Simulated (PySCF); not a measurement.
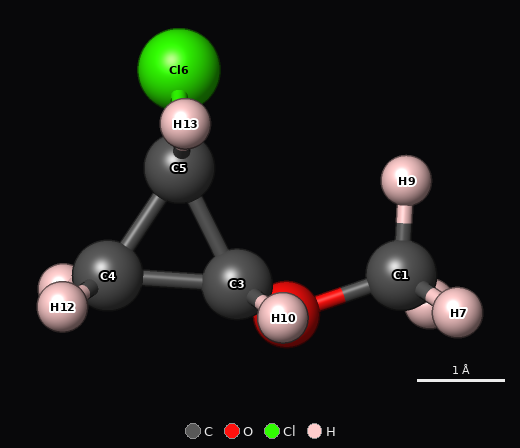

Figure 1. The structure (ball-and-stick view, seen at a tilt; atoms are numbered from 1 in the order of the input). Bond lengths as drawn: C–C 1.50 to 1.51 Å, C–Cl 1.75 Å, C–H 1.08 to 1.10 Å and C–O 1.38 to 1.41 Å.

## Run report: C4H7ClO, excited-state calculation

- system: C4H7ClO
- method: TDDFT KT2/def2-SVPD, vertical, gas phase, core orbitals frozen in the response (PySCF 2.14.0)

The geometry comes from this level: GFN2-xTB. It belongs to a series of runs on one base structure; here: KT2/def2-SVPD; 3 states; guess sap.

**Input**
```
{"job": {"kind": "uv", "xc": "KT2", "basis": "def2-SVPD", "nstates": 3, "ntriplets": 0, "tda": false, "scf": {"guess": "sap"}}, "charge": 0, "multiplicity": 1}
C      1.941166     0.091167     0.456792
O      0.959665     0.107742    -0.558445
C     -0.216545    -0.523325    -0.196983
C     -1.470632    -0.094239    -0.894486
C     -1.288713     0.225253     0.558452
Cl    -1.010335     1.896155     1.014904
H      2.225572    -0.937217     0.710534
H      2.802444     0.619176     0.054176
H      1.591401     0.597641     1.361290
H     -0.095523    -1.576850     0.061883
H     -1.363873     0.722806    -1.590593
H     -2.201254    -0.836028    -1.176554
H     -1.877762    -0.291794     1.302711
```

The first line tells a small driver script what to run in PySCF; the rest is the geometry in Å.

Run on 1 CPU thread, shared host.

Run as:
```bash
OMP_NUM_THREADS=1 python <driver script> task.json out
```

**Output**
```
final grid: 105392 points
cycle   1  E = -583.4720565316  dE =  1.056e+02  |g| = 1.346e+01  |ddm| = 3.475e+02
cycle   2  E = -433.1801702430  dE =  1.503e+02  |g| = 1.646e+01  |ddm| = 3.545e+02
cycle   3  E = -675.5554256984  dE = -2.424e+02  |g| = 7.767e+00  |ddm| = 1.149e+02
cycle   4  E = -667.9728550910  dE =  7.583e+00  |g| = 7.549e+00  |ddm| = 4.034e+01
cycle   5  E = -681.6719769233  dE = -1.370e+01  |g| = 6.110e+00  |ddm| = 3.656e+01
cycle   6  E = -693.3360851302  dE = -1.166e+01  |g| = 3.742e+00  |ddm| = 3.685e+01
cycle   7  E = -698.2702136438  dE = -4.934e+00  |g| = 1.467e+00  |ddm| = 1.076e+01
cycle   8  E = -698.7554542399  dE = -4.852e-01  |g| = 8.194e-01  |ddm| = 3.313e+00
cycle   9  E = -698.8770072001  dE = -1.216e-01  |g| = 5.128e-01  |ddm| = 1.710e+00
cycle  10  E = -698.9303201642  dE = -5.331e-02  |g| = 1.075e-01  |ddm| = 7.417e-01
cycle  11  E = -698.9330066232  dE = -2.686e-03  |g| = 5.043e-02  |ddm| = 2.564e-01
cycle  12  E = -698.9336327479  dE = -6.261e-04  |g| = 1.269e-02  |ddm| = 8.386e-02
cycle  13  E = -698.9336604933  dE = -2.775e-05  |g| = 7.797e-03  |ddm| = 2.861e-02
cycle  14  E = -698.9336760097  dE = -1.552e-05  |g| = 1.496e-03  |ddm| = 1.784e-02
cycle  15  E = -698.9336764782  dE = -4.685e-07  |g| = 5.504e-04  |ddm| = 3.007e-03
cycle  16  E = -698.9336765522  dE = -7.396e-08  |g| = 1.156e-04  |ddm| = 9.838e-04
cycle  17  E = -698.9336765554  dE = -3.167e-09  |g| = 4.043e-05  |ddm| = 3.497e-04
cycle  18  E = -698.9336765556  dE = -2.478e-10  |g| = 3.533e-05  |ddm| = 1.259e-04
cycle  19  E = -698.9336765558  dE = -2.389e-10  |g| = 1.255e-05  |ddm| = 5.420e-05
converged SCF energy = -698.9336765558

Static polarisability (au): isotropic 68.275, principal 58.195 72.745 73.884

Singlet excitations
state   eV       nm        f      main configurations
  1   5.5742    222.4   0.00757   H->L 0.99
  2   6.1551    201.4   0.00870   H->L+1 0.99
  3   6.4796    191.3   0.00610   H-1->L 0.98
```

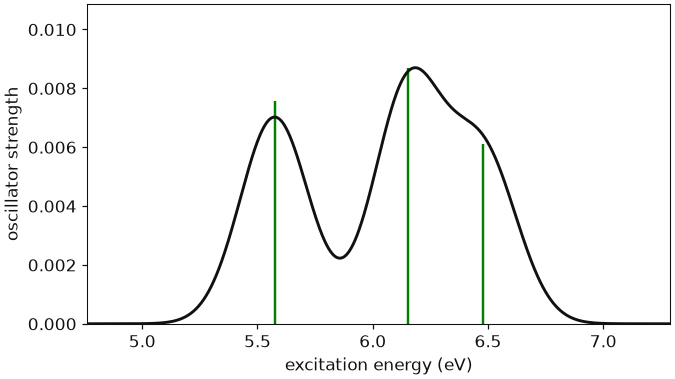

Figure 2. Computed excitations as sticks (degenerate states added up, dark ones marked on the axis), with a Gaussian envelope of 0.35 eV full width at half maximum, scaled to the tallest. Of the 3 states the lowest lies at 5.57 eV (f = 0.008); the strongest line is at 6.16 eV, or 201 nm (f = 0.009).

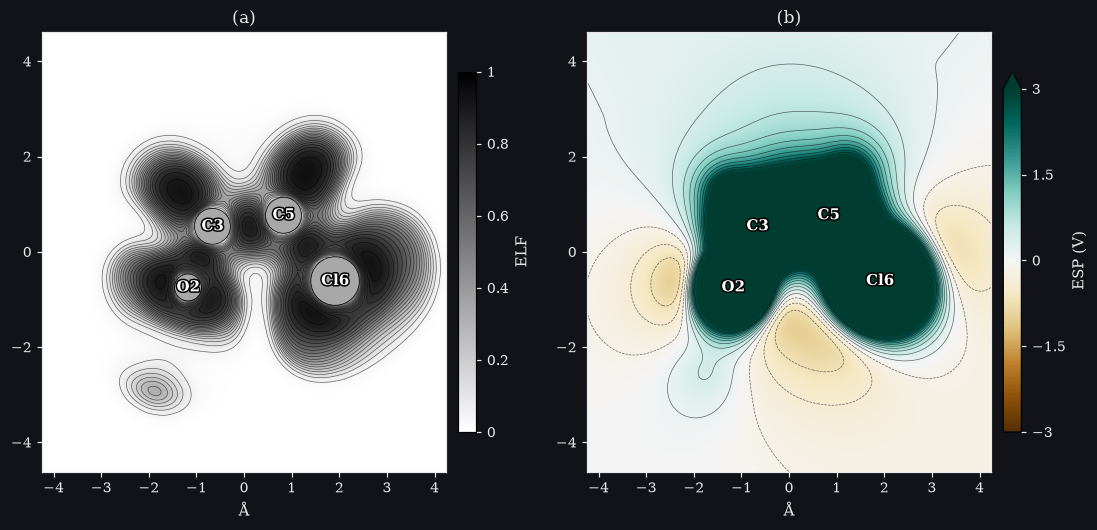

Figure 3. (a) ELF; (b) electrostatic potential on the plane of atoms C3, C5 and Cl6. Grey discs, where drawn, cover atomic cores. C–O (1.38 Å): the ELF peaks at about 0.90 between the atoms (a shared but strongly polarised pair).

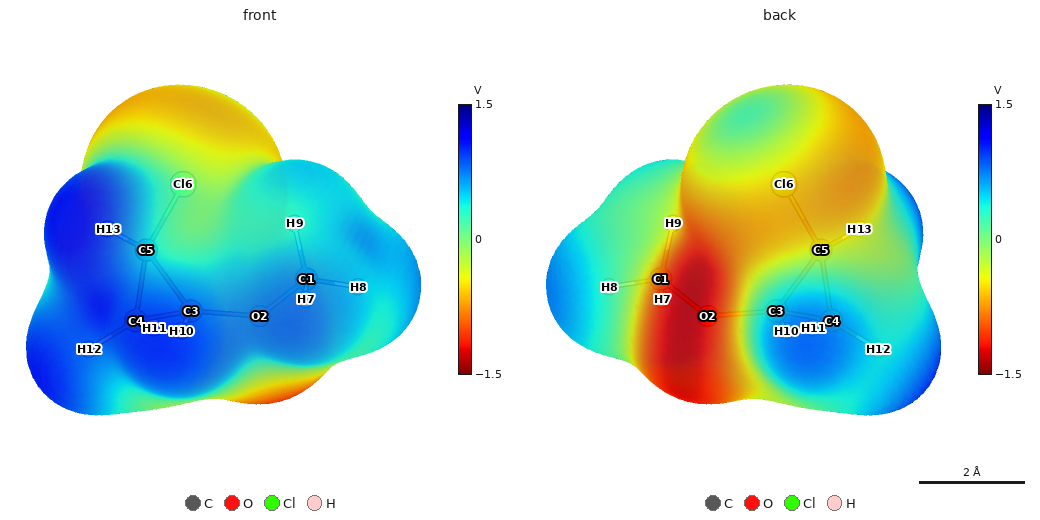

Figure 4. The electrostatic potential painted on the density surface at 0.002 e/bohr³, seen at a tilt and from behind; the colour scale runs from red (negative) to blue (positive). Its dipole moment is 2.03 D.

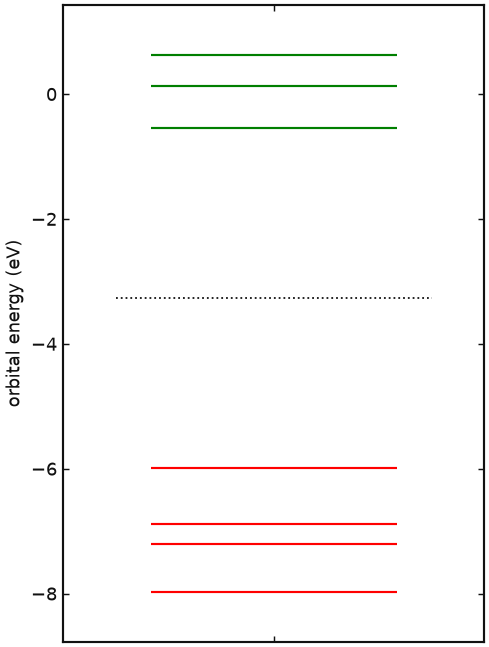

Figure 5. Orbital energies near the frontier; the dotted line parts filled from empty levels, and levels within 0.02 eV of each other stand side by side. Highest filled −5.99 eV, lowest empty −0.55 eV, 5.44 eV apart.

**Summary**

| quantity | value |
| --- | --- |
| outcome | converged |
| total energy | −698.933677 hartree |
| HOMO | −5.99 eV |
| LUMO | −0.55 eV |
| dipole moment | 2.03 D |
| mean polarisability | 68.27 a.u. |
| lowest excitation | 5.57 eV |
| wall time | 36 s |
| peak memory | 0.62 GiB |

**Remarks**

Settings chosen away from the usual ones: KT2/def2-SVPD; 3 states; guess sap.

Hardware used: one thread of Arm Neoverse V2. The machine was shared with other jobs.
